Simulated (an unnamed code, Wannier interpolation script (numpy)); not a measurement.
## 1 ML Co on Re(0001), hcp site, 2 substrate layers: anomalous Hall and Nernst conductivities from Wannier functions

Aim: the intrinsic anomalous Hall and Nernst conductivities of 1 ML Co on Re(0001), hcp site, 2 substrate layers, and how far they are converged.

Program: the unnamed code. Level of theory: PBE, plane waves, spinors with spin–orbit coupling; Wannier interpolation. Results are calculated unless marked as measured.

## Step 1: Set-up

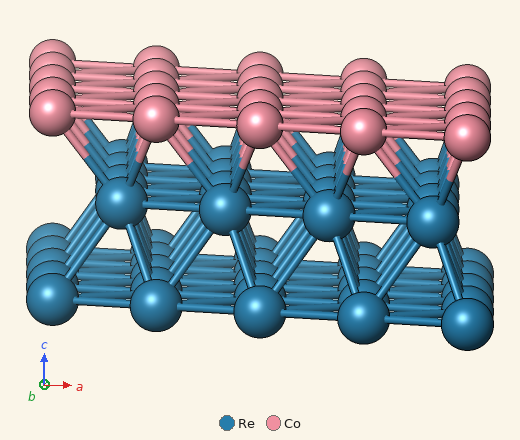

The cell as given, nearly edge on (rhenium blue, cobalt pink). 4×4×1 cells are drawn. Some periodic images of atoms are drawn too.

The cell holds 3 atoms: 2 Re and 1 Co. Cell: a = 2.761 Å, b = 2.761 Å, c = 18.322 Å, α = 90.0°, β = 90.0°, γ = 120.0°. pseudomorphic film on a typed substrate lattice, hard-sphere layer spacings, unrelaxed, 14 A of vacuum. Vacuum lies along c.

Coordinates:

```cif
data_structure
_symmetry_space_group_name_H-M 'P 1'
_symmetry_Int_Tables_number 1
_cell_length_a 2.7608
_cell_length_b 2.7608
_cell_length_c 18.3215
_cell_angle_alpha 90.000
_cell_angle_beta 90.000
_cell_angle_gamma 120.000
_cell_volume 120.94
loop_
_atom_site_label
_atom_site_type_symbol
_atom_site_fract_x
_atom_site_fract_y
_atom_site_fract_z
_atom_site_occupancy
Re1 Re 0.00000 0.00000 0.38206 1
Re2 Re 0.66667 0.33333 0.50373 1
Co3 Co 0.00000 0.00000 0.61794 1
```

 

## Step 2: The state with spin–orbit coupling

Without spin–orbit coupling the anomalous Hall conductivity of a collinear magnet vanishes, so the run uses two-component states. It also sets the energy scale for the windows of the Wannier step. With the coupling on, the direction of the moments lowers the symmetry and decides which components may be finite. A path through the zone is solved too, as a test for the model.

Starting order: parallel moments, majority spin along (0.00, 0.00, 1.00).

Input file input.yaml:

```yaml
crystal:
  lattice:
    - [2.7608, 0.0, 0.0]
    - [-1.3804, 2.390923, 0.0]
    - [0.0, 0.0, 18.321546]
  atoms:
    - { symbol: Re, position: [0.0, 0.0, 0.382064] }
    - { symbol: Re, position: [0.666667, 0.333333, 0.503729] }
    - { symbol: Co, position: [0.0, 0.0, 0.617936], spin: 2.0, spin_axis: [0.0, 0.0, 1.0] }
kpoints:
  mp_grid: { grid: [7, 7, 1] }
  band_path:
    path:
      - [0.0, 0.0, 0.0]
      - [0.4999999949, 6.8e-09, 0.0]
      - [0.3333333299, 0.3333333436, 0.0]
      - [0.0, 0.0, 0.0]
    npoints: 15
scf:
  occupations: { method: fermi_dirac, width: 0.05 }
  n_extra_bands: 33
  max_iter: 120
hamiltonian:
  xc: pbe
  pseudopotentials: { kind: nc_fr }
magnetization:
  noncollinear: true
  spin_orbit: true
basis:
  ecutwfc: 910.0
output:
  write_bands: true
  eigenvalues: true
checkpoint:
  write: ck
```

Run with:

```console
$ dft run input.yaml --threads 4 --pin off --max-ram 9216MiB --backend cpu --events-out ev --progress --plain --runs-dir out
```

Numbers of over 12 decimals in the logs are rounded to 6 here.

What it wrote:

```text
Warning: the atoms were moved onto the symmetric positions of the space group found under crystal.symmetry.tolerance 1.0e-5 (fractional; no operation is sought that the atoms, as they stand in a round, miss by more than twice it, and no atom is moved by as much as it), and the run uses the moved positions. Before a round's move an operation carried an atom to 1.84e-6 Å from where it should land, the largest such dist [...]
Warning: basis.ecutwfc = 910 eV is below the records' recommended 1306.14654 eV, and the density's cutoff is lower with it unless basis.ecutrho_ratio is high enough to keep the records' density cutoff: compare with a run at a higher cutoff
scf.n_extra_bands = 33 over 47 filled bands (N_el = 47.0): the run solves 80 bands
Engine: dft, aarch64-unknown-linux-gnu
Pseudopotentials: kind: nc_fr
Pseudopotential: Re, nc_fr, valence charge 15, recommended cutoff 979.609905 eV (normal), Re.nc_fr.paw (PseudoDojo's, or run here from an input of PseudoDojo's: the run reads no file of this project's for it)
Pseudopotential: Co, nc_fr, valence charge 17, recommended cutoff 1306.14654 eV (normal), Co.nc_fr.paw (PseudoDojo's, or run here from an input of PseudoDojo's: the run reads no file of this project's for it)
Functional definition: PBE
  parameter kappa = 0.804
  parameter beta = 0.066725
  exchange = pbe_x(kappa = kappa, mu = beta*pi^2/3)
  correlation = pbe_c(beta = beta)
Crystal: 3 atoms, lattice volume = 120.938 Å³
Basis set: ecut = 910 eV, 7555 PW (Γ)
Bands: 80, of which v1, the nominal top of the filled ones, is band 47 counted from 1 (46 counted from 0)
Symmetry: 3 space group operations + 3 with time reversal
Magnetic group: BNS 156.51 (UNI 1281), of the structure as read, at distance tolerance 4.9e-5 Å
k-points: 12 of 49 (time reversal used)
Projection manifold: j_resolved (fully-relativistic pseudo-atomic orbitals)
Non-local potential: Re, projectors of the file, l = 0: 2, l = 1: 4, l = 2: 4, l = 3: 4
Non-local potential: Co, projectors of the file, l = 0: 2, l = 1: 4, l = 2: 4
Initial density: superposition of atomic densities (neutral atoms: chi_scale 0, normalization atom)
Starting moments: Σ|m| = 2 μB on 1 of 3 sites
Initial wavefunctions: pseudopotential atomic-orbital guess
Functional: x = pbe(κ = 0.804, μ = 0.219515), c = pbe(β = 0.066725)
SCF iter   1: F=—  HF=-8894.625456 eV  |F-HF|=—  |Δ(HF+E_count)|=         —  Δρ=9.22e-2  dr2=3.30e1  dr2_m=1.88e0  ethr=3.10e-3  |M|=9.67e-1 ∫|m|=1.08e0 μB  |m|>n=1.0e-1 m-floor=1.0e-1 τ_xc=0.0e0 mc-row=1.0e-1  β_m=0.30  ⟨swp⟩=11.9  Hψ=7235  notcnv=0  defer=217
preconditioner: auto → none  [metal: Δε(μ)=0.008 eV  Ē_g=10.868 eV  σ=0.050 eV  W_gap=0.04  n_scr=12 (ndim 8)  ℏωp=16.2 eV  f_vac=0.553  D(μ)=3.34/eV (n_scr^D=12)  sad-step TF]
SCF iter   2: F=—  HF=-8894.739261 eV  |F-HF|=—  |Δ(HF+E_count)|=   1.14e-1  Δρ=1.20e-1  dr2=5.53e1  dr2_m=4.63e-1  ethr=3.10e-3  |M|=1.84e0 ∫|m|=2.14e0 μB  |m|>n=4.8e-2 m-floor=4.9e-2 τ_xc=2.2e-3 mc-row=4.9e-2 uncertified=22  β_m=1.00  ⟨swp⟩=3.8  Hψ=1941  notcnv=0  defer=270
SCF iter   3: F=—  HF=-8896.338695 eV  |F-HF|=—  |Δ(HF+E_count)|=    1.60e0  Δρ=1.20e-1  dr2=7.35e1  dr2_m=2.20e0  ethr=3.10e-3  |M|=5.74e-1 ∫|m|=7.96e-1 μB  |m|>n=5.8e-2 m-floor=5.8e-2 τ_xc=2.7e-3 mc-row=5.8e-2 uncertified=665  β_m=0.30  ⟨swp⟩=4.2  Hψ=2087  notcnv=0  defer=248
SCF iter   4: F=—  HF=-8894.341530 eV  |F-HF|=—  |Δ(HF+E_count)|=    2.00e0  Δρ=6.13e-2  dr2=5.35e1  dr2_m=1.74e-1  ethr=3.10e-3  |M|=1.16e0 ∫|m|=1.34e0 μB  |m|>n=3.9e-2 m-floor=4.1e-2 τ_xc=2.2e-3 mc-row=4.1e-2 uncertified=1258  β_m=0.30  ⟨swp⟩=3.9  Hψ=1604  notcnv=0  defer=272
SCF iter   5: F=—  HF=-8893.498407 eV  |F-HF|=—  |Δ(HF+E_count)|=   8.43e-1  Δρ=4.83e-2  dr2=2.49e1  dr2_m=3.03e-1  ethr=3.10e-3  |M|=1.72e0 ∫|m|=2.01e0 μB  |m|>n=2.3e-2 m-floor=3.0e-2 τ_xc=2.4e-3 mc-row=3.0e-2 uncertified=2302  β_m=1.00  ⟨swp⟩=3.0  Hψ=1264  notcnv=0  defer=277
SCF iter   6: F=—  HF=-8893.028753 eV  |F-HF|=—  |Δ(HF+E_count)|=   4.70e-1  Δρ=9.77e-3  dr2=4.32e-2  dr2_m=1.50e-2  ethr=3.10e-3  |M|=1.72e0 ∫|m|=2.01e0 μB  |m|>n=2.8e-4 m-floor=2.8e-4 τ_xc=4.0e-3 mc-row=2.8e-4 uncertified=63  β_m=0.30  ⟨swp⟩=2.0  Hψ=1185  notcnv=0  defer=270
SCF iter   7: F=—  HF=-8893.035170 eV  |F-HF|=—  |Δ(HF+E_count)|=   6.42e-3  Δρ=9.18e-3  dr2=2.90e-1  dr2_m=2.38e-2  ethr=9.18e-5  |M|=1.66e0 ∫|m|=1.95e0 μB  |m|>n=0.0e0 m-floor=0.0e0 τ_xc=6.9e-3 mc-row=0.0e0 uncertified=27643  β_m=0.30  ⟨swp⟩=3.3  Hψ=1628  notcnv=0  defer=264
SCF iter   8: F=—  HF=-8893.032925 eV  |F-HF|=—  |Δ(HF+E_count)|=   2.24e-3  Δρ=4.30e-3  dr2=1.21e-3  dr2_m=5.47e-3  ethr=9.18e-5  |M|=1.71e0 ∫|m|=2.01e0 μB  |m|>n=8.6e-3 m-floor=1.7e-2 τ_xc=8.4e-3 mc-row=1.7e-2 uncertified=29677  β_m=1.00  ⟨swp⟩=1.3  Hψ=719  notcnv=0  defer=264
SCF iter   9: F=—  HF=-8893.037972 eV  |F-HF|=—  |Δ(HF+E_count)|=   5.05e-3  Δρ=1.77e-3  dr2=6.83e-3  dr2_m=9.80e-4  ethr=2.58e-6  |M|=1.73e0 ∫|m|=2.04e0 μB  |m|>n=0.0e0 m-floor=0.0e0 τ_xc=1.0e-2 mc-row=0.0e0 uncertified=22542  β_m=0.30  ⟨swp⟩=2.9  Hψ=1628  notcnv=0  defer=264
SCF iter  10: F=—  HF=-8893.038113 eV  |F-HF|=—  |Δ(HF+E_count)|=   1.41e-4  Δρ=1.38e-3  dr2=8.07e-4  dr2_m=7.06e-4  ethr=2.58e-6  |M|=1.72e0 ∫|m|=2.03e0 μB  |m|>n=4.1e-5 m-floor=4.1e-5 τ_xc=1.2e-2 mc-row=4.1e-5 uncertified=27825  β_m=0.30  ⟨swp⟩=2.0  Hψ=915  notcnv=0  defer=264
[...]
spin-set hold released at iteration 10 (site moments contracting): the magnetisation degrees of freedom join the quasi-Newton model from the next iteration; the mixer history was flushed
[...]
SCF iter  16: F=—  HF=-8893.038967 eV  |F-HF|=—  |Δ(HF+E_count)|=   2.12e-4  Δρ=2.40e-4  dr2=2.32e-5  dr2_m=2.16e-5  ethr=5.25e-8  |M|=1.73e0 ∫|m|=2.05e0 μB  |m|>n=5.8e-6 m-floor=5.8e-6 τ_xc=1.7e-2 mc-row=5.8e-6 uncertified=10386  β_m=0.16  ⟨swp⟩=3.0  Hψ=1474  notcnv=0  defer=264
SCF iter  17: F=—  HF=-8893.038977 eV  |F-HF|=—  |Δ(HF+E_count)|=   9.42e-6  Δρ=1.95e-4  dr2=1.87e-5  dr2_m=7.77e-6  ethr=4.93e-8  |M|=1.74e0 ∫|m|=2.05e0 μB  |m|>n=1.2e-5 m-floor=1.2e-5 τ_xc=1.8e-2 mc-row=1.2e-5 uncertified=15688  β_m=0.36  ⟨swp⟩=2.2  Hψ=1058  notcnv=0  defer=264
SCF iter  18: F=—  HF=-8893.038975 eV  |F-HF|=—  |Δ(HF+E_count)|=   1.22e-6  Δρ=1.33e-4  dr2=3.01e-5  dr2_m=5.15e-6  ethr=3.97e-8  |M|=1.74e0 ∫|m|=2.05e0 μB  |m|>n=0.0e0 m-floor=0.0e0 τ_xc=1.9e-2 mc-row=0.0e0 uncertified=5396  β_m=0.36  ⟨swp⟩=2.2  Hψ=1184  notcnv=0  defer=264
SCF iter  19: F=—  HF=-8893.038975 eV  |F-HF|=—  |Δ(HF+E_count)|=   1.44e-7  Δρ=8.94e-5  dr2=1.23e-5  dr2_m=2.28e-6  ethr=3.97e-8  |M|=1.74e0 ∫|m|=2.05e0 μB  |m|>n=0.0e0 m-floor=0.0e0 τ_xc=1.9e-2 mc-row=0.0e0 uncertified=825  β_m=0.59  ⟨swp⟩=1.6  Hψ=746  notcnv=0  defer=264
SCF iter  20: F=—  HF=-8893.038976 eV  |F-HF|=—  |Δ(HF+E_count)|=   6.49e-7  Δρ=4.60e-5  dr2=7.87e-6  dr2_m=5.91e-7  ethr=2.62e-8  |M|=1.74e0 ∫|m|=2.06e0 μB  |m|>n=0.0e0 m-floor=0.0e0 τ_xc=1.9e-2 mc-row=0.0e0 uncertified=82  β_m=0.50  ⟨swp⟩=1.8  Hψ=832  notcnv=0  defer=264
SCF iter  21: F=—  HF=-8893.038976 eV  |F-HF|=—  |Δ(HF+E_count)|=   1.28e-7  Δρ=4.35e-5  dr2=1.27e-5  dr2_m=4.31e-7  ethr=1.67e-8  |M|=1.74e0 ∫|m|=2.06e0 μB  |m|>n=0.0e0 m-floor=0.0e0 τ_xc=1.9e-2 mc-row=0.0e0 uncertified=127  β_m=0.36  ⟨swp⟩=2.0  Hψ=904  notcnv=0  defer=264
SCF iter  22: F=—  HF=-8893.038976 eV  |F-HF|=—  |Δ(HF+E_count)|=   2.28e-7  Δρ=6.48e-6  dr2=4.51e-8  dr2_m=1.34e-8  ethr=2.13e-10  |M|=1.74e0 ∫|m|=2.05e0 μB  |m|>n=0.0e0 m-floor=0.0e0 τ_xc=1.9e-2 mc-row=0.0e0 uncertified=209  β_m=0.51  ⟨swp⟩=18.4  Hψ=6761  notcnv=0
SCF iter  23: F=—  HF=-8893.038976 eV  |F-HF|=—  |Δ(HF+E_count)|=   7.79e-9  Δρ=4.32e-6  dr2=1.29e-7  dr2_m=4.18e-9  ethr=9.59e-11  |M|=1.74e0 ∫|m|=2.05e0 μB  |m|>n=0.0e0 m-floor=0.0e0 τ_xc=1.9e-2 mc-row=0.0e0 uncertified=128  β_m=0.47  ⟨swp⟩=5.0  Hψ=2503  notcnv=0  recentre
SCF iter  24: F=—  HF=-8893.038976 eV  |F-HF|=—  |Δ(HF+E_count)|=   1.00e-8  Δρ=1.01e-5  dr2=2.30e-7  dr2_m=1.63e-8  ethr=9.59e-11  |M|=1.74e0 ∫|m|=2.06e0 μB  |m|>n=0.0e0 m-floor=0.0e0 τ_xc=1.9e-2 mc-row=0.0e0 uncertified=122  β_m=0.32  ⟨swp⟩=2.0  Hψ=977  notcnv=0
SCF iter  25: F=-8893.038976 eV  HF=-8893.038976 eV  |F-HF|=1.72e-9  |Δ(HF+E_count)|=   1.25e-8  Δρ=1.75e-6  dr2=2.90e-9  dr2_m=9.51e-10  ethr=9.59e-11  |M|=1.74e0 ∫|m|=2.06e0 μB  |m|>n=0.0e0 m-floor=0.0e0 τ_xc=1.9e-2 mc-row=0.0e0 uncertified=98  ⟨swp⟩=4.7  Hψ=2887  notcnv=0
SCF 1 converged in 25 iterations: F = -8893.038976 eV  dr2 = 2.90e-9
NSCF: frozen V_eff on 46 k-points
SCF converged after 25 iterations
Magnetization: |M| = 1.7381 μB,  M = (-0.0000, -0.0000, +1.7381) μB
Absolute magnetization: 2.0550 μB (∫|m|)
  site 0: m = (-0.0000, +0.0000, +0.0956) μB, |m| = 0.0956 μB  (R = 1.13 Å)
  site 1: m = (-0.0000, +0.0000, +0.0290) μB, |m| = 0.0290 μB  (R = 1.09 Å)
  site 2: m = (-0.0000, +0.0000, +1.6680) μB, |m| = 1.6680 μB  (R = 1.09 Å)
Free energy (F): -8893.038976 eV
Harris-Foulkes:  -8893.038976 eV  (|F-HF|=1.72e-9)
Internal energy: -8893.005930 eV  (E = F + TS)
E sigma→0 (E₀):  -8893.022453 eV
Entropy (-TS):   -0.033046 eV (-11.015 meV/atom)
Fermi energy:    4.607052 eV
--- Per-component energies (eV) ---
  E_band       = -1211.399238
  E_kinetic    = 3136.069213
  E_local      = -45298.749762  (includes V_loc(G=0)·N_el)
  E_nonlocal   = -312.586509
  E_hartree    = 21260.777147
  E_xc         = -1702.514796
  E_vxc        = -1257.682974  (∫ρ·V_xc dr)
  E_ewald      = 14023.998776
  E_smearing   = -0.033046  (= −TS)
  E_closure    = 0.000000  (closes the sum)
  Σ components = -8893.038976   (vs F -8893.038976, Δ=0.00e0)
--- Band table (eV; the first three rows and the last of 12) ---
  k-point 0: bands = [... 43 lower, 3.6666, 3.7037, 3.8397, 3.8941, 3.9537, 4.1286, 4.1410, 4.8101, ... 29 higher]
  k-point 1: bands = [... 43 lower, 3.6625, 3.8448, 3.9372, 3.9734, 4.0752, 4.2375, 4.3602, 4.4522, ... 29 higher]
  k-point 2: bands = [... 43 lower, 3.7811, 3.9465, 4.2489, 4.4316, 4.6656, 4.9813, 5.1317, 5.5275, ... 29 higher]
  k-point 11: bands = [... 43 lower, 3.6936, 3.8005, 3.9243, 4.6012, 5.4733, 5.6025, 5.9717, 6.1604, ... 29 higher]
```

Run time: 3.6 min. Hardware: 4 threads of Arm Neoverse N1, shared host; peak memory 2.2 GiB; 14 min of CPU time.

Reading the cycles: dr2 is the Hartree energy of the density residual (eV), the measure of convergence; HF is the Harris–Foulkes estimate of the energy, which meets the free energy F at convergence.

Numbers from this step:

```yaml
fermi_energy: 4.607 eV
magnetization: 1.738 μB
```

Spin moment about the atom, smooth weight 0.5 Å wide by atom:

```
atom  x (μB)  y (μB)  z (μB)  size
 Re1    0.00    0.00    0.09  0.09
 Re2    0.00    0.00    0.03  0.03
 Co3    0.00    0.00    1.57  1.57
```

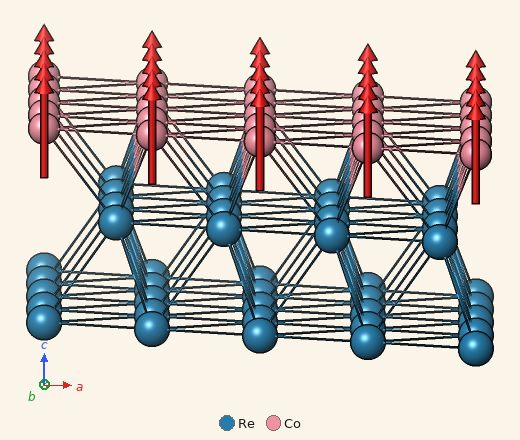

Spin moment about the atom, smooth weight 0.5 Å wide as arrows, the longest 1.57 μB. 4×4×1 cells are drawn. Some periodic images of atoms are drawn too.

The run ends ferromagnetic, in the typed pattern.

The cutoff lies under the one recommended for these potentials, to save time; total energies need not be converged at it.

## Step 3: The Wannier set

The dense sums are done on a tight-binding model made from this coarse mesh. The frozen window covers the Fermi energy, where the model has to be best; the outer window reaches high to give the trial orbitals states to project on.

Trial orbitals: Re 6s, Re 6p, Re 5d, Co 4s, Co 4p and Co 3d (54 spinor functions). The windows are counted from the Fermi energy of the run before: outer to 38.0 eV above it, frozen to 2.0 eV.

input.yaml, the sections that differ from step 2:

```yaml
kpoints:
  mp_grid: { grid: [7, 7, 1] }
checkpoint:
  read: ck
  post_process_only: true
output:
  wannier:
    kmesh: [5, 5, 1]
    projections:
      - { species: Re, l: s, shell: 6 }
      - { species: Re, l: p, shell: 6 }
      - { species: Re, l: d, shell: 5 }
      - { species: Co, l: s, shell: 4 }
      - { species: Co, l: p, shell: 4 }
      - { species: Co, l: d, shell: 3 }
    seedname: w
    disentanglement:
      window: [-4.41, 42.61]
      frozen_window: [-4.41, 6.61]
      conv_tol: 1.0e-07
      mix: 1.0
    minimise: true
    conv_tol: 1.0e-05
    max_iter: 1500
    write_tb: true
    ahc: { kmesh: [20, 20, 1], sigma_tolerance_s_per_cm: 25.0 }
# crystal, scf, hamiltonian, magnetization, basis: as in step 2
```

What it wrote:

```text
[...]
Re: the file doesn't list 6p, so it is added from the neutral free atom
Co: the file doesn't list 4p, so it is added from the neutral free atom
[...]
Crystal: 3 atoms, lattice volume = 120.938 Å³
Basis set: ecut = 910 eV, 7555 PW (Γ)
Bands: 80, of which v1, the nominal top of the filled ones, is band 47 counted from 1 (46 counted from 0)
Symmetry: 3 space group operations + 3 with time reversal
[...]
k-points: 12 of 49 (time reversal used)
Projection manifold: j_resolved (fully-relativistic pseudo-atomic orbitals)
[...]
Stability of the state it starts from, as read at its close in the noncollinear treatment: not read negative (Ritz values of 1 − χ₀K, real part plus size of imaginary part, from 0.54 to 0.56, by its mixing steps under the symmetry group of the SCF that read it)
Starting moments: Σ|m| = 2 μB on 1 of 3 sites; this step starts from the density that it was given
[...]
NSCF: frozen V_eff on 12 k-points
SCF 1: post-processed at a frozen density
[...]
WARN: eigensolver did not converge (k=2): 2 band(s) unlocked after 2 eigensolves, warm-restarted (20 sweeps on the last) at ethr=4.68e-12 eV (storage-precision floor; scheduled 1.00e-12 eV) (lowest unlocked band 78, counted from 0; max residual 1.47e-4 eV among the unlocked bands, 1.47e-4 eV over every band; other slots of this pass that fall short are told together in one closing line; warning suppressed until the next SCF loop or pass starts)
WARN: eigensolver did not converge in 4 slots of this pass, the one above among them; of largest residual over every band (k=3): 2 band(s) unlocked (lowest unlocked band 78, counted from 0; max residual 2.47e-4 eV among the unlocked bands, 2.47e-4 eV over every band); of lowest unlocked band (k=2): band 78
the Wannier pass solved 9 of the 25 points of its mesh, and has the states at the others by symmetry: states obtained by the crystal's operations at points that were solved too leave a residual of 4.26e-13 eV (read by the count's bands and the next), within 1.11e-5 eV
[...]
post-processed at a frozen density (a non-self-consistent diagonalisation pass)
Frozen density: held to its close (this run's Kohn–Sham map moves it by 1.008 times the closing residual that it is held to, a close tighter than 2.5e-8 e/Å³ being held as that figure; up to 4 times is held)
Magnetization: |M| = 1.7381 μB,  M = (-0.0000, -0.0000, +1.7381) μB
Absolute magnetization: 2.0550 μB (∫|m|)
  site 0: m = (+0.0000, +0.0000, +0.0956) μB, |m| = 0.0956 μB  (R = 1.13 Å)
  site 1: m = (+0.0000, +0.0000, +0.0290) μB, |m| = 0.0290 μB  (R = 1.09 Å)
  site 2: m = (+0.0000, -0.0000, +1.6680) μB, |m| = 1.6680 μB  (R = 1.09 Å)
Free energy (F): -8893.038976 eV
[...]
Internal energy: -8893.005930 eV  (E = F + TS)
E sigma→0 (E₀):  -8893.022453 eV
Entropy (-TS):   -0.033046 eV (-11.015 meV/atom)
Fermi energy:    4.607052 eV
[...]
--- Band table (eV; the first three rows and the last of 12) ---
  k-point 0: bands = [... 43 lower, 3.6666, 3.7037, 3.8397, 3.8941, 3.9537, 4.1286, 4.1410, 4.8101, ... 29 higher]
  k-point 1: bands = [... 43 lower, 3.6625, 3.8448, 3.9372, 3.9734, 4.0752, 4.2375, 4.3602, 4.4522, ... 29 higher]
  k-point 2: bands = [... 43 lower, 3.7811, 3.9465, 4.2489, 4.4316, 4.6656, 4.9813, 5.1317, 5.5275, ... 29 higher]
  k-point 11: bands = [... 43 lower, 3.6936, 3.8005, 3.9243, 4.6012, 5.4733, 5.6025, 5.9717, 6.1604, ... 29 higher]
Wannier search: line search 1 of at most 1500: gauge-dependent spread (as the search counts it) 63.5013847 Å², largest recent change 5.8e0 Å² and fall left 3.0e1 Å² against conv_tol 1.0e-5 Å², 0 stops escaped
WARN: <dir> 460 periodic images of 450 elements of H(R) lie 4.88e-4 to 1.95e-3 Å beyond their element's nearest image, near the 9.77e-4 Å window within which an element is shared among its images; whether they share it moves the interpolated H(k) by 4.9e-2 eV (Frobenius norm, root mean square over the Brillouin zone); at the model's own mesh points H(k) does not change
```

Wall time 17 min (4 threads); peak memory 5.4 GiB.

Read from the output:

| Item | Value |
| --- | --- |
| gauge-invariant spread | 45.39 Å² |
| total spread | 53.05 Å² |
| line searches of the spread | 58 |
| subspace iterations | 2299 |
| mean miss of frozen states between mesh points | 0.009658 eV |

w.ahc.toml

```text
mesh = [20, 20, 1]
sigma_tolerance_s_per_cm = 25.0
# the errors of sigma are of its sum over the zone: they say nothing of the Wannier model that is summed
dis_n_iter = 2299
dis_converged = true
minimise_n_iter = 58
minimise_converged = true
minimise_end = "settled"
b_vectors_match_mmn = true
fermi_source = "both-meshes"

[[fermi]]
fermi_ev = 4.5995
sigma_source = "wannier-interpolation"
sigma_s_per_cm = [1.0431, 1.0701, -65.2598]

[fermi.scan]
fermi_ev = 4.5995
bz_sum = "stratified"
sigma_s_per_cm = [1.0431, 1.0701, -65.2598]
sigma_error_s_per_cm = [0.8996, 1.0964, 10.9425]
stratified_sigma_s_per_cm = [1.0431, 1.0701, -65.2598]
stratified_standard_error_s_per_cm = [0.8996, 1.0964, 10.9425]
near_crossing_error_s_per_cm = 24.8099
filled_states_min_max = [20, 27]
cells_refined = 31

[fermi.scan.terms_ang2]
omega_bar = [0.0003, 0.0008, 0.0197]
d_a = [-0.0055, -0.0061, -0.0071]
d_d = [0.0000, 0.0000, 0.3116]
```

The run warns that some states missed the solver's threshold; the test on the path below shows whether that reached the model.

(Continued in part 2 of 2.)

[Logs and program files are shortened in this print: banners, set-up blocks, solver, clock and traceback lines can be left out without a mark of their own.]

[Logs are printed without paths, hosts, clocks, repeated set-up lines and the standing remarks that a program may print on its own settings, such as how far it seeks lower states.]

[Hosts, paths, dates, database ids (printed as entryN), source tags and the programs' standing remarks are cut or masked in the printed files.]

[Where a cell is said to come from a database of computed structures, the database is the Materials Project.]

[Lattice constants of own cells that a recipe calls measured were typed without a cited source.]
